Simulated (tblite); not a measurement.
Geometry relaxation of C6H14OSi

C6H14OSi, computed with GFN2-xTB geometry optimisation, gas phase (tblite 0.8.0).

It belongs to a series of runs on one base structure; here: CH2 inserted into a C-Si bond.

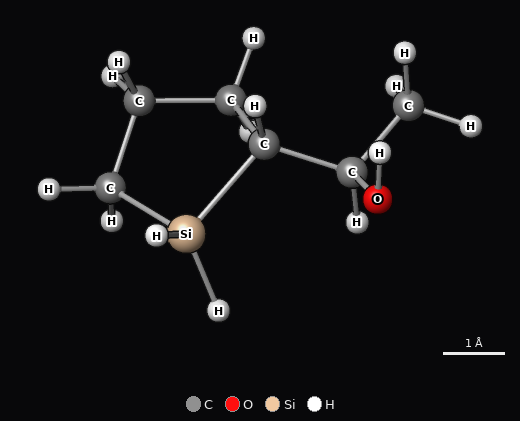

The structure as given in the input (ball-and-stick view, seen at a tilt). Bond lengths as drawn: C–C 1.52 to 1.57 Å, C–H 1.09 to 1.10 Å, C–O 1.41 Å, C–Si 1.91 to 1.99 Å, H–O 0.99 Å and H–Si 1.48 Å.

### Results in brief

| quantity | value |
| --- | --- |
| outcome | converged |
| total energy | −701.5415 eV |
| hardware | 1 CPU thread, shared host |
| wall time | 1.3 s |
| peak memory | 0.18 GiB |

### The input
```
{"job": {"kind": "relax", "xc": "GFN2-xTB", "basis": "xTB"}, "charge": 0, "multiplicity": 1}
C     -2.578500    -0.605800     0.152100
C     -1.510000    -0.058000    -0.786200
O     -2.050600     1.037500    -1.490800
C     -0.251400     0.418100    -0.040500
C      0.342100    -0.628900     0.966100
C      1.785800    -0.221800     1.275700
C      2.543500    -0.031000    -0.054700
Si     1.290900     0.792100    -1.237300
H     -3.496200    -0.821000    -0.410200
H     -2.859200     0.136100     0.919500
H     -2.273200    -1.524200     0.651600
H     -1.260200    -0.838000    -1.511600
H     -2.386900     1.692700    -0.836000
H     -0.428300     1.360100     0.483500
H      0.331700    -1.624000     0.519400
H     -0.254200    -0.664800     1.890200
H      1.792500     0.720900     1.850700
H      2.283700    -0.983300     1.896900
H      2.830400    -1.003400    -0.458100
H      3.444600     0.580600     0.081800
H      1.190000     0.030900    -2.507900
H      1.503100     2.254800    -1.355100
```

The first line tells a small driver script what to run in tblite; the rest is the geometry in Å.

Run as:
```bash
OMP_NUM_THREADS=1 python <driver script> task.json out
```

### Output
```
step      E/eV     max force
  0    -701.31467    1.685
  1    -701.39731    0.554
  2    -701.43092    0.383
  3    -701.44695    0.415
  4    -701.45748    0.272
  5    -701.46171    0.200
  6    -701.46619    0.178
  7    -701.47010    0.202
  8    -701.47307    0.162
  9    -701.47511    0.113
 10    -701.47708    0.105
 11    -701.47926    0.142
 12    -701.48143    0.153
 13    -701.48321    0.096
 14    -701.48474    0.091
 15    -701.48638    0.124
 16    -701.48823    0.119
 17    -701.48993    0.099
 18    -701.49122    0.087
 19    -701.49233    0.090
 20    -701.49366    0.106
 21    -701.49523    0.100
 22    -701.49673    0.100
 23    -701.49795    0.085
 24    -701.49907    0.084
 25    -701.50036    0.095
 26    -701.50179    0.078
 27    -701.50310    0.078
 28    -701.50424    0.091
 29    -701.50543    0.094
 30    -701.50687    0.100
 31    -701.50858    0.111
 32    -701.51051    0.084
 33    -701.51261    0.088
 34    -701.51479    0.119
 35    -701.51672    0.105
 36    -701.51815    0.073
 37    -701.51935    0.065
 38    -701.52053    0.076
 39    -701.52173    0.131
 40    -701.52300    0.118
 41    -701.52436    0.079
 42    -701.52595    0.059
 43    -701.52660    0.057
 44    -701.52766    0.054
 45    -701.52841    0.059
 46    -701.52935    0.071
 47    -701.53017    0.074
 48    -701.53089    0.061
 49    -701.53143    0.058
 50    -701.53191    0.048
 51    -701.53239    0.040
 52    -701.53287    0.045
 53    -701.53332    0.065
 54    -701.53381    0.065
 55    -701.53438    0.051
 56    -701.53494    0.052
 57    -701.53541    0.059
 58    -701.53582    0.065
 59    -701.53622    0.051
 60    -701.53661    0.037
 61    -701.53690    0.037
 62    -701.53710    0.034
 63    -701.53732    0.034
 64    -701.53761    0.036
 65    -701.53793    0.041
 66    -701.53824    0.044
 67    -701.53856    0.045
 68    -701.53895    0.045
 69    -701.53940    0.041
 70    -701.53974    0.033
 71    -701.53991    0.031
 72    -701.54003    0.027
 73    -701.54015    0.033
 74    -701.54028    0.027
 75    -701.54039    0.028
 76    -701.54047    0.016
 77    -701.54054    0.016
 78    -701.54063    0.022
 79    -701.54074    0.024
 80    -701.54084    0.025
 81    -701.54094    0.020
 82    -701.54104    0.021
 83    -701.54114    0.023
 84    -701.54122    0.019
 85    -701.54128    0.017
 86    -701.54131    0.016
 87    -701.54135    0.014
 88    -701.54139    0.016
 89    -701.54145    0.017
 90    -701.54149    0.014
 91    -701.54152    0.009
```

### Trajectory as extended XYZ (Å, eV, eV/Å), 5 of the 92 frames kept, from step=0 to step=91
```
22
Properties=species:S:1:pos:R:3:forces:R:3 step=0 energy=-701.31467
C    -2.5785   -0.6058    0.1521   -0.6660  -0.0510   0.4210
C    -1.5100   -0.0580   -0.7862    0.0570   0.4300   0.8170
O    -2.0506    1.0375   -1.4908   -0.2520   0.5280  -0.0270
C    -0.2514    0.4181   -0.0405    1.4480  -0.7660  -0.3960
C     0.3421   -0.6289    0.9661   -0.3010   0.7670  -0.1840
C     1.7858   -0.2218    1.2757    0.2380  -0.0020   0.0190
C     2.5435   -0.0310   -0.0547   -0.1820   0.2880   0.1320
Si    1.2909    0.7921   -1.2373   -0.8380  -0.2150   0.3660
H    -3.4962   -0.8210   -0.4102    0.2630   0.0090   0.0100
H    -2.8592    0.1361    0.9195    0.2760  -0.2240  -0.2240
H    -2.2732   -1.5242    0.6516    0.0720   0.1240  -0.0650
H    -1.2602   -0.8380   -1.5116    0.0360   0.2230  -0.1230
H    -2.3869    1.6927   -0.8360    0.3560  -0.6250  -0.5380
H    -0.4283    1.3601    0.4835   -0.3900  -0.1730   0.1640
H     0.3317   -1.6240    0.5194   -0.0140   0.0670  -0.0850
H    -0.2542   -0.6648    1.8902    0.1490   0.0160  -0.2220
H     1.7925    0.7209    1.8507   -0.0440  -0.2940  -0.2670
H     2.2837   -0.9833    1.8969   -0.1660   0.1760  -0.1370
H     2.8304   -1.0034   -0.4581    0.1420   0.0830   0.1440
H     3.4446    0.5806    0.0818   -0.1690  -0.3630   0.0390
H     1.1900    0.0309   -2.5079    0.0280   0.3340   0.2610
H     1.5031    2.2548   -1.3551   -0.0440  -0.3340  -0.1040
22
Properties=species:S:1:pos:R:3:forces:R:3 step=23 energy=-701.49795
C    -2.5654   -0.5770    0.1839   -0.0550  -0.0060   0.0480
C    -1.4797   -0.0581   -0.7587   -0.0480  -0.0330   0.0310
O    -1.9629    0.9833   -1.5852    0.0210  -0.0060   0.0070
C    -0.2305    0.4028   -0.0083   -0.0070  -0.0050  -0.0240
C     0.3400   -0.6396    0.9583    0.0120   0.0210  -0.0260
C     1.7766   -0.2341    1.2718    0.0170   0.0100   0.0200
C     2.5094   -0.0207   -0.0545    0.0020  -0.0100   0.0130
Si    1.2199    0.8047   -1.1889   -0.0370   0.0150  -0.0230
H    -3.4795   -0.7849   -0.3678    0.0160   0.0200  -0.0390
H    -2.7862    0.1562    0.9582   -0.0050   0.0450  -0.0020
H    -2.2347   -1.4942    0.6619   -0.0270  -0.0100   0.0030
H    -1.2136   -0.8540   -1.4627    0.0010  -0.0240   0.0150
H    -2.2493    1.7080   -1.0165    0.0190  -0.0120  -0.0120
H    -0.4974    1.2967    0.5689   -0.0550  -0.0250   0.0160
H     0.3402   -1.6178    0.4711   -0.0040  -0.0090   0.0160
H    -0.2499   -0.7130    1.8754    0.0170  -0.0040  -0.0370
H     1.7598    0.7032    1.8317    0.0250   0.0170   0.0240
H     2.2710   -0.9844    1.8918    0.0150  -0.0150  -0.0040
H     2.8050   -0.9875   -0.4617    0.0510  -0.0020  -0.0010
H     3.4180    0.5598    0.0888    0.0100  -0.0240  -0.0020
H     1.0811    0.1303   -2.4762    0.0180  -0.0230  -0.0480
H     1.4176    2.2395   -1.3820    0.0140   0.0800   0.0250
22
Properties=species:S:1:pos:R:3:forces:R:3 step=46 energy=-701.52935
C    -2.6507   -0.4866    0.2052   -0.0190   0.0120  -0.0100
C    -1.4776   -0.1532   -0.7215   -0.0070  -0.0330   0.0300
O    -1.8394    0.7997   -1.7052   -0.0130  -0.0170  -0.0040
C    -0.2468    0.3418    0.0310    0.0080  -0.0210   0.0310
C     0.3830   -0.6957    0.9631    0.0390  -0.0120   0.0140
C     1.8159   -0.2569    1.2520    0.0560   0.0130  -0.0100
C     2.5070    0.0246   -0.0845   -0.0020   0.0170  -0.0370
Si    1.1651    0.8647   -1.1539    0.0540   0.0010   0.0110
H    -3.5521   -0.6450   -0.3838    0.0150   0.0120  -0.0110
H    -2.8322    0.3251    0.9096    0.0060   0.0070  -0.0370
H    -2.4470   -1.3952    0.7669    0.0390   0.0580  -0.0110
H    -1.2191   -1.0469   -1.2987    0.0030  -0.0180  -0.0190
H    -2.0418    1.6294   -1.2591   -0.0260   0.0000   0.0220
H    -0.5537    1.2036    0.6352   -0.0230   0.0250   0.0220
H     0.3990   -1.6658    0.4614   -0.0010  -0.0210  -0.0080
H    -0.1763   -0.8069    1.8945   -0.0430   0.0060  -0.0230
H     1.7955    0.6580    1.8485   -0.0170   0.0210  -0.0060
H     2.3506   -1.0121    1.8312    0.0030  -0.0410  -0.0090
H     2.8221   -0.9154   -0.5403   -0.0020   0.0080   0.0260
H     3.4069    0.6203    0.0598   -0.0310  -0.0120  -0.0110
H     1.0707    0.3078   -2.5015   -0.0190  -0.0160   0.0370
H     1.3106    2.3240   -1.2107   -0.0190   0.0090   0.0040
22
Properties=species:S:1:pos:R:3:forces:R:3 step=68 energy=-701.53895
C    -2.6789   -0.4241    0.1911    0.0180   0.0140  -0.0120
C    -1.4680   -0.1775   -0.7065    0.0410  -0.0020  -0.0030
O    -1.7761    0.7444   -1.7392   -0.0080   0.0050   0.0290
C    -0.2465    0.3158    0.0653    0.0070   0.0200  -0.0050
C     0.4132   -0.7351    0.9632   -0.0180   0.0130  -0.0180
C     1.8440   -0.2792    1.2451   -0.0310  -0.0070   0.0130
C     2.5114    0.0503   -0.0917   -0.0040  -0.0180   0.0010
Si    1.1433    0.8869   -1.1243   -0.0320   0.0130  -0.0090
H    -3.5512   -0.6534   -0.4169   -0.0030  -0.0280   0.0020
H    -2.8919    0.4651    0.7834   -0.0200  -0.0010   0.0180
H    -2.4881   -1.2563    0.8630   -0.0050   0.0190  -0.0010
H    -1.2111   -1.0997   -1.2376   -0.0210  -0.0200  -0.0130
H    -2.0708    1.5645   -1.3263    0.0190  -0.0140  -0.0100
H    -0.5713    1.1580    0.6894    0.0360  -0.0210   0.0180
H     0.4415   -1.6929    0.4364   -0.0140   0.0190   0.0020
H    -0.1395   -0.8802    1.8950    0.0080   0.0040  -0.0230
H     1.8138    0.6192    1.8654    0.0030   0.0020   0.0180
H     2.3970   -1.0461    1.7918    0.0000   0.0050   0.0080
H     2.8322   -0.8745   -0.5709    0.0240  -0.0210  -0.0170
H     3.4044    0.6528    0.0563   -0.0030   0.0190  -0.0030
H     1.0349    0.3307   -2.4698    0.0040   0.0020   0.0070
H     1.2473    2.3503   -1.1632   -0.0010  -0.0030  -0.0010
22
Properties=species:S:1:pos:R:3:forces:R:3 step=91 energy=-701.54152
C    -2.6856   -0.4079    0.1957    0.0080   0.0040   0.0000
C    -1.4700   -0.1777   -0.7004   -0.0020   0.0020  -0.0030
O    -1.7688    0.7356   -1.7427   -0.0020  -0.0040  -0.0050
C    -0.2461    0.3121    0.0684   -0.0010  -0.0040   0.0020
C     0.4144   -0.7486    0.9514    0.0070  -0.0020   0.0030
C     1.8432   -0.2932    1.2410    0.0050   0.0030   0.0010
C     2.5122    0.0592   -0.0902    0.0020   0.0020   0.0010
Si    1.1378    0.8875   -1.1236   -0.0040  -0.0010   0.0030
H    -3.5398   -0.7130   -0.4050    0.0040   0.0010   0.0080
H    -2.9421    0.5083    0.7272   -0.0020   0.0020  -0.0030
H    -2.4734   -1.1846    0.9249   -0.0030  -0.0030  -0.0050
H    -1.2222   -1.1087   -1.2220   -0.0060   0.0040   0.0020
H    -2.0377    1.5686   -1.3394   -0.0010   0.0020   0.0020
H    -0.5613    1.1473    0.7057    0.0000  -0.0030   0.0000
H     0.4422   -1.6981    0.4110    0.0030  -0.0010   0.0050
H    -0.1373   -0.9066    1.8810   -0.0030  -0.0030  -0.0040
H     1.8101    0.5954    1.8757   -0.0040   0.0010   0.0030
H     2.4000   -1.0645    1.7777   -0.0080  -0.0050   0.0010
H     2.8592   -0.8538   -0.5755   -0.0020   0.0030  -0.0050
H     3.3899    0.6816    0.0696    0.0030   0.0020  -0.0020
H     1.0319    0.3291   -2.4679    0.0040  -0.0010  -0.0010
H     1.2328    2.3515   -1.1637    0.0010   0.0000  -0.0040
```

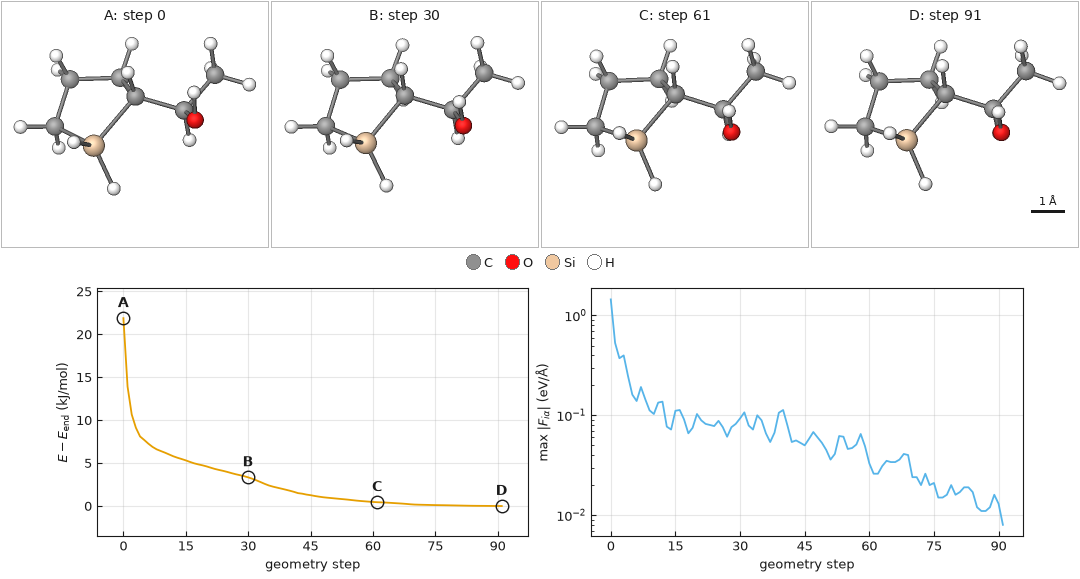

Frames of the relaxation (ball-and-stick view, seen at a tilt) above the curves, on which the letters mark them (steps are counted from 0).

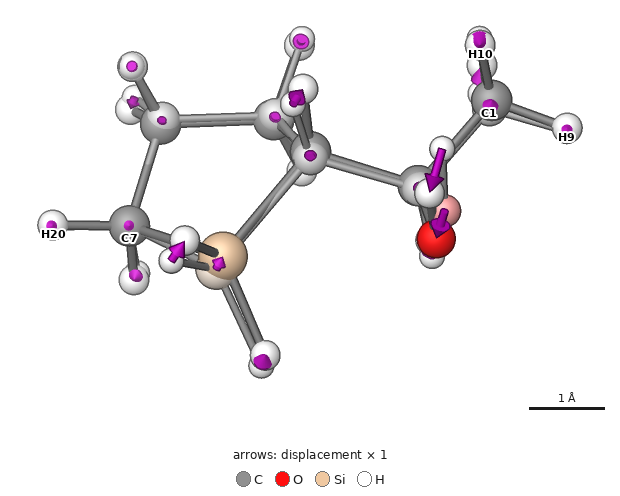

Start (faint) and end (solid) with the displacements as pink arrows, at true length (ball-and-stick view, seen at a tilt). The two geometries are laid on each other by the best rigid fit. Over 91 geometry steps the energy falls by 21.9 kJ/mol. The largest force component goes from 1.4 to 0.008 eV/Å. The largest move after the best rigid fit is that of H13, 0.63 Å. Largest moves by element: H 0.63 Å, O 0.49 Å, C 0.23 Å, Si 0.21 Å. Distances before and after: C4–Si8 1.988 → 1.915 Å, C4–C5 1.569 → 1.530 Å, Si8–H21 1.485 → 1.460 Å, O3–H13 0.985 → 0.964 Å. Among the angles that change: H21–Si8–H22 116.6° → 111.2°, Si8–C4–H14 104.6° → 109.9°, O3–C2–H12 108.1° → 104.2°. (Atoms are counted from 1 in the order of the input.)

Hardware: one thread of Arm Neoverse N1. The machine was shared with other jobs.
